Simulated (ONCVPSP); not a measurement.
**An ONCV potential for Cu, from input to tests**

Aim: build the potential from the settings below, then test how well it stands in for the atom: other configurations, scattering, ghost states and the plane-wave cutoff that it needs.

Program: ONCVPSP 4.0.1.1 (patched build). Reference atom: PBEsol, scalar-relativistic, spherical and spin-unpolarised. All values are calculated.

## (1) The atom and the settings

Typed settings, in words:

* element: copper (Cu, Z = 29)
* type: optimised norm-conserving Vanderbilt (ONCV)
* frozen core: [Ne]
* valence charge: 19
* reference configuration: 3s2 3p6 3d10 4s1
* partial waves: 3s+4s: rc 1.30 bohr, ncon 3, nbas 7, qcut 15.1 1/bohr, 2 projectors; 3p: rc 1.05 bohr, ncon 5, nbas 10, qcut 17.6 1/bohr, 2 projectors, debl 0.8 Ha; 3d: rc 1.35 bohr, ncon 5, nbas 10, qcut 14.7 1/bohr, 2 projectors, debl 3.7 Ha
* local potential: polynomial inside 0.80 bohr (lpopt 5, dvloc0 0 Ha)
* core correction: not asked for

An earlier all-electron run gives the scale for the radii.

All-electron outer shells of the reference configuration (PBEsol, scalar-relativistic, ld1.x):

```
shell  level (eV)  outermost node (bohr)  outermost maximum (bohr)
   2p     -916.42                      –                      0.16
   3s     -114.40                   0.29                      0.61
   3p      -72.00                   0.26                      0.62
   3d       -5.06                      –                      0.60
   4s       -4.61                   0.89                      2.27
   4p       -0.64                   0.98                      3.56
```

## (2) The generation run

Contents of Cu.dat:

```
# ATOM AND REFERENCE CONFIGURATION
# atsym  z   nc   nv     iexc    psfile
  Cu 29.00    3    4  -116133      upf
#
#   n    l    f
    1    0    2.00
    2    0    2.00
    2    1    6.00
    3    0    2.00
    3    1    6.00
    3    2   10.00
    4    0    1.00
#
# PSEUDOPOTENTIAL AND OPTIMIZATION
# lmax
    2
#
#   l,   rc,      ep,       ncon, nbas, qcut
    0    1.30    0.00    3    7   15.10
    1    1.05    0.00    5   10   17.60
    2    1.35    0.00    5   10   14.70
#
# LOCAL POTENTIAL
# lloc, lpopt,  rc(5),   dvloc0
    4    5    0.80    0.00
#
# VANDERBILT-KLEINMAN-BYLANDER PROJECTORs
# l, nproj, debl
    0    2    1.20
    1    2    0.80
    2    2    3.70
#
# MODEL CORE CHARGE
# icmod, fcfact, rcfact
    0    0.00    0.00
#
# LOG DERIVATIVE ANALYSIS
# epsh1, epsh2, depsh
   -6.00    5.00    0.04
#
# OUTPUT GRID
# rlmax, drl
    6.00    0.01
#
# TEST CONFIGURATIONS
# ncnf
    4
# nvcnf
#   n    l    f
    4
    3    0    2.00
    3    1    6.00
    3    2   10.00
    4    0    0.00
#
    4
    3    0    2.00
    3    1    6.00
    3    2    9.00
    4    0    0.00
#
    4
    3    0    2.00
    3    1    6.00
    3    2    8.00
    4    0    0.00
#
    5
    3    0    2.00
    3    1    6.00
    3    2    9.00
    4    0    1.00
    4    1    1.00
#
```

Launch:

```
$ oncvpsp.x < Cu.dat > Cu.out
```

What the program wrote to Cu.out (without the consistency checks and plot data):

```text
ONCVPSP  (Optimized Norm-Conservinng Vanderbilt PSeudopotential)
scalar-relativistic version 4.0.1.1, modified

#   n    l    f        energy (Ha)
    1    0    2.00    -3.2497347E+02
    2    0    2.00    -3.9007500E+01
    2    1    6.00    -3.3677990E+01
    3    0    2.00    -4.2042910E+00
    3    1    6.00    -2.6459231E+00
    3    2   10.00    -1.8594224E-01
    4    0    1.00    -1.6936025E-01

Reference configufation results
  iterations    41
  all-electron total energy (Ha)   -1.65349048D+03

Begin loop to  construct optimized pseudo wave functions
and semi-local pseudopoentials for all angular momenta

Calculating optimized projector #   1

 for l=   0

    Fraction of norm inside rc  0.968664
    Optimizing pswf for qcut=  15.09 a_B^-1,  ecut= 113.81 Ha
    Residual kinetic energy error=  1.02D-10 Ha

    Energy error per electron        Cutoff
         Ha          eV             Ha
         0.01000     0.27211       37.69
         0.00100     0.02721       50.21
         0.00010     0.00272       60.55
         0.00001     0.00027       68.79

Calculating optimized projector #   2

 for l=   0

    Fraction of norm inside rc  0.042489
    Optimizing pswf for qcut=  15.09 a_B^-1,  ecut= 113.81 Ha
    Residual kinetic energy error=  1.90D-11 Ha

    Energy error per electron        Cutoff
         Ha          eV             Ha
         0.01000     0.27211       14.34
         0.00100     0.02721       39.30
         0.00010     0.00272       52.61
         0.00001     0.00027       63.58

WARNING wellstate: negative energy specified for n= 4 l=  1
WARNING scattering state with energy  0.25000000
WARNING will be used for the first projector

   Wellstate for l =  1  n =  4
     eigenvalue =   0.2500
     asymptotic potential =   0.7500
     half-point radius =  3.4935

Calculating optimized projector #   1

 for l=   1

    Fraction of norm inside rc  0.846600
    Optimizing pswf for qcut=  17.60 a_B^-1,  ecut= 154.84 Ha
    Residual kinetic energy error=  9.86D-09 Ha

    Energy error per electron        Cutoff
         Ha          eV             Ha
         0.01000     0.27211       34.99
         0.00100     0.02721       82.07
         0.00010     0.00272      103.97
         0.00001     0.00027      120.80

Calculating optimized projector #   2

 for l=   1

    Fraction of norm inside rc  0.034451
    Optimizing pswf for qcut=  17.60 a_B^-1,  ecut= 154.84 Ha
    Residual kinetic energy error=  9.00D-10 Ha

    Energy error per electron        Cutoff
         Ha          eV             Ha
         0.01000     0.27211       24.62
         0.00100     0.02721       35.63
         0.00010     0.00272       82.65
         0.00001     0.00027      105.51

   Wellstate for l =  2  n =  5
     eigenvalue =   3.5141
     asymptotic potential =   4.0141
     half-point radius =  2.6651

Calculating optimized projector #   1

 for l=   2

    Fraction of norm inside rc  0.767301
    Optimizing pswf for qcut=  14.71 a_B^-1,  ecut= 108.19 Ha
    Residual kinetic energy error=  1.35D-05 Ha

    Energy error per electron        Cutoff
         Ha          eV             Ha
         0.01000     0.27211       62.26
         0.00100     0.02721       75.28
         0.00010     0.00272       86.44
         0.00001     0.00027      230.56

Calculating optimized projector #   2

 for l=   2

    Fraction of norm inside rc  0.126341
    Optimizing pswf for qcut=  14.71 a_B^-1,  ecut= 108.19 Ha
    Residual kinetic energy error=  2.64D-07 Ha

    Energy error per electron        Cutoff
         Ha          eV             Ha
         0.01000     0.27211       62.46
         0.00100     0.02721       76.81
         0.00010     0.00272       87.89
         0.00001     0.00027       96.71

Construct Vanderbilt / Kleinmman-Bylander projectors

B matrix Hermiticity error, ll=   0
   1   2    4.1969E-04

  Orthonormal projector coefficients  1.9011E+01  2.6977E+00

B matrix Hermiticity error, ll=   1
   1   2    3.3691E-04

  Orthonormal projector coefficients  8.6416E+00  7.0303E-01

B matrix Hermiticity error, ll=   2
   1   2   -3.8960E-04

  Orthonormal projector coefficients -8.9591E+00 -2.7436E+00

Pseudoatom total energy -194.288441

Diagnostic tests using Vanderbilt-Kleinman-Bylander pseudopotentials
  1 or more projectors used as specified by nproj input data

   l    rcore       rmatch      e in        delta e   norm test  slope test

   0   1.3049077   1.3445275  -4.2042910   0.0000097   1.0002378   1.0002129
   0   1.3049077   1.3445275  -0.1693602   0.0000042   1.0000386   1.0000278

   1   1.0520890   1.0840327  -2.6459231   0.0000170   1.0001960   1.0002291
   1   1.0520890   1.0840327   0.2500000   0.0001061   1.0004313   1.0004313

   2   1.3525947   1.3936624  -0.1859422  -0.0000031   1.0001083   1.0001157
   2   1.3525947   1.3936624   3.5140578   0.0000986   1.0001913   1.0001913

 Testing for bound ghosts
   n   l    E NL Schr. Eq   E Basis Diag.   E Cutoff

   1   0       -4.204281       -4.204277    111.89
   2   0       -0.169356       -0.030362    111.89

   2   1       -2.645906       -2.645734    452.30

   3   2       -0.185945       -0.180868    303.00

 Testing for highly-localized positive-energy ghosts
       l    <radius>/rc     E Basis Diag.   E Cutoff

Test configuration 0

   n   l     f        eae           eps        diff
   1   0  2.0000 -324.97347039
   2   0  2.0000  -39.00749990
   2   1  6.0000  -33.67798976
   3   0  2.0000   -4.20429104   -4.20428136    9.68D-06
   3   1  6.0000   -2.64592314   -2.64590611    1.70D-05
   3   2 10.0000   -0.18594224   -0.18594531   -3.07D-06
   4   0  1.0000   -0.16936025   -0.16935602    4.23D-06

    Total energies and differences
      AE_ref= -1.65349048D+03  AE_tst= -1.65349048D+03  dif=  0.00D+00
      PS_ref= -1.94288441D+02  PS_tst= -1.94288441D+02  dif=  2.84D-14
      PSP excitation error= -2.84D-14

Test configuration 1

   n   l     f        eae           eps        diff
   1   0  2.0000 -325.28907822
   2   0  2.0000  -39.31314948
   2   1  6.0000  -33.98450218
   3   0  2.0000   -4.51954537   -4.51882819    7.17D-04
   3   1  6.0000   -2.96243084   -2.96183917    5.92D-04
   3   2 10.0000   -0.50135177   -0.50141766   -6.59D-05

    Total energies and differences
      AE_ref= -1.65349048D+03  AE_tst= -1.65319260D+03  dif=  2.98D-01
      PS_ref= -1.94288441D+02  PS_tst= -1.93990680D+02  dif=  2.98D-01
      PSP excitation error=  1.17D-04

Test configuration 2

   n   l     f        eae           eps        diff
   1   0  2.0000 -325.91458699
   2   0  2.0000  -39.95090070
   2   1  6.0000  -34.62084051
   3   0  2.0000   -5.14282741   -5.14268882    1.39D-04
   3   1  6.0000   -3.58067272   -3.58066233    1.04D-05
   3   2  9.0000   -1.08797326   -1.08787417    9.91D-05

    Total energies and differences
      AE_ref= -1.65349048D+03  AE_tst= -1.65240935D+03  dif=  1.08D+00
      PS_ref= -1.94288441D+02  PS_tst= -1.93207311D+02  dif=  1.08D+00
      PSP excitation error=  3.01D-06

Test configuration 3

psatom: WARNING lschvkbb convergence error n,l,iter=   3   2   3
ea(ii),et,emin,emax -1.859453E-01 -2.045398E-01 -2.045398E-01 -2.045398E-01
run_config: WARNING for fully non-local PS atom, stg. 1
 WARNING no output for configuration 4

Test configuration 4

   n   l     f        eae           eps        diff
   1   0  2.0000 -325.24255303
   2   0  2.0000  -39.29375499
   2   1  6.0000  -33.96235990
   3   0  2.0000   -4.47626538   -4.47657503   -3.10D-04
   3   1  6.0000   -2.91337700   -2.91372250   -3.46D-04
   3   2  9.0000   -0.42641368   -0.42588399    5.30D-04
   4   0  1.0000   -0.26285469   -0.26296478   -1.10D-04
   4   1  1.0000   -0.07730706   -0.07731824   -1.12D-05

    Total energies and differences
      AE_ref= -1.65349048D+03  AE_tst= -1.65323819D+03  dif=  2.52D-01
      PS_ref= -1.94288441D+02  PS_tst= -1.94036383D+02  dif=  2.52D-01
      PSP excitation error=  2.26D-04
```

Run time: 6.5 s. Hardware: 1 thread of Neoverse-N1, shared host.

The projector energies used in the p channel were -2.646, 0.250 Ha; the program set a typed value aside.

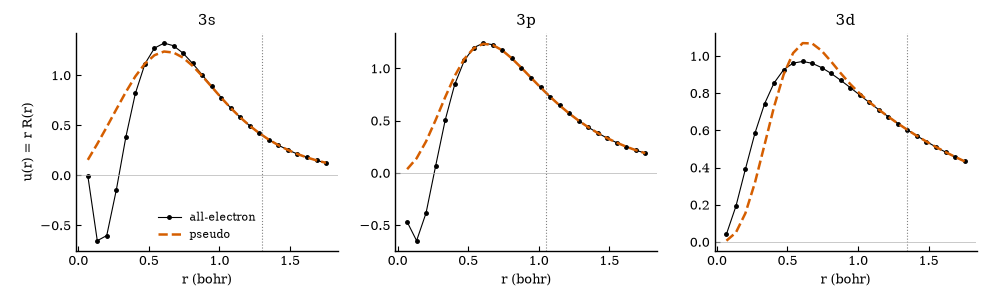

All-electron and pseudo partial waves (3s, 3p, 3d), with the matching radii dotted. The curves join 26 sampled radii, too few to resolve the innermost nodes.

## (3) The configuration tests of the same run

1 test gave no usable energy difference (3s2 3p6 3d8 4s0).

The tests as a table, with energies relative to 3s2 3p6 3d10 4s1.

| valence configuration | charge | ΔE all-electron (eV) | error AE − PS (meV) |
| --- | --- | --- | --- |
| 3s2 3p6 3d10 4s0 | +1 | 8.106 | +3.2 |
| 3s2 3p6 3d9 4s0 | +2 | 29.419 | +0.1 |
| 3s2 3p6 3d9 4s1 4p1 | 0 | 6.865 | +6.1 |

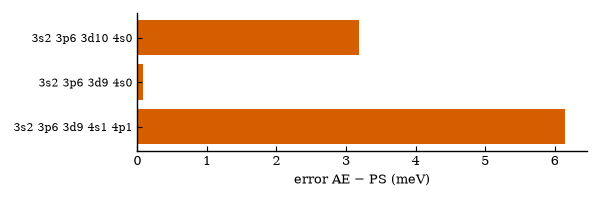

Error of the potential in each test configuration.

## (4) Does it scatter like the atom?

Taken from the files of the generation run. The phase is arctan(r·R′/R) of the radial function R, unwrapped, with energies in Ha. A pole is an energy at which the radial function vanishes at the test radius. The pseudo phase is shifted by a multiple of π to meet the all-electron one at the reference energy. Levels narrower than the energy grid can be missing from the poles. The last column is the largest difference on the grid between −0.5 and +0.5 Ha.

```tsv
channel	radius (bohr)	reference (Ha)	poles AE	poles PS	window around the reference with phases within 0.05 rad (Ha)	largest difference near zero (rad)
s	1.32	-0.17	-3.80	-3.80	the whole range	0.000
p	1.06	-2.65	-0.94	-0.94	the whole range	0.000
d	1.37	-0.19	0.51	0.51	the whole range	0.000
```

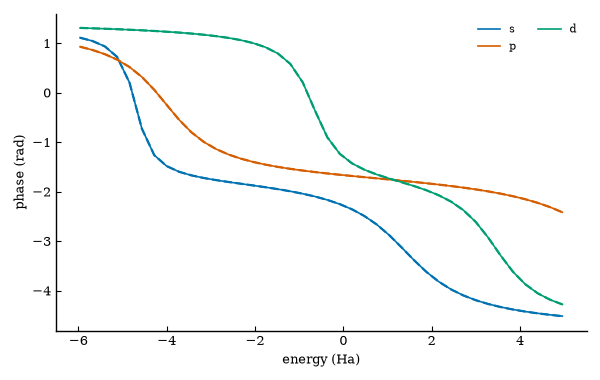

All-electron (solid) and pseudo (dashed) phases against energy.

## (5) Convergence and ghost test

Read off the output, the cutoffs (Ha) at which the residual kinetic energy of the hardest occupied pseudo-wave falls to 1 and 0.1 mHa per electron: 82 Ha and 104 Ha.

The program's own ghost test: no bound ghost flagged; no localised positive-energy state flagged.

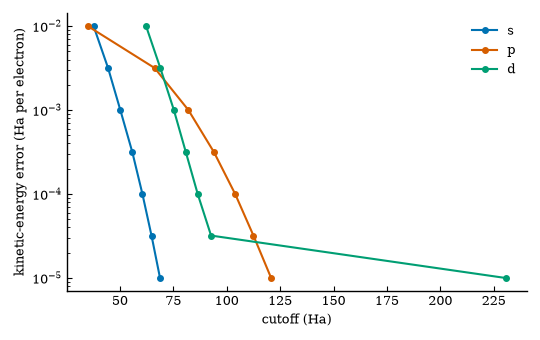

Convergence profile of the first projector's wave in each channel.

## (6) Outcome

| quantity | value |
| --- | --- |
| cutoffs for 1 and 0.1 mHa per electron, occupied waves | 82 Ha and 104 Ha |
| bound ghosts | none found |
| GHOST(+) flags | none at low energy |
| largest test error (AE − PS) | +6.1 meV, for 3s2 3p6 3d9 4s1 4p1 (1 test unsolved) |
| largest phase difference near zero energy, channels read | 0.000 rad |
| projector energies reset by the program | p: -2.646, 0.250 Ha |

What this shows: By total energies transferability is good where solved: the largest error is 6.1 meV on 6.9 eV, for 3s2 3p6 3d9 4s1 4p1. Of the tests 1 gave no usable energy difference, which is a warning in itself. It counts as very hard, with 82 Ha needed at the looser tolerance. No bound ghost shows below the valence levels. Near zero energy the phases of the channels with partial waves agree within 0.001 rad. All of this concerns the isolated atom, not yet a solid.
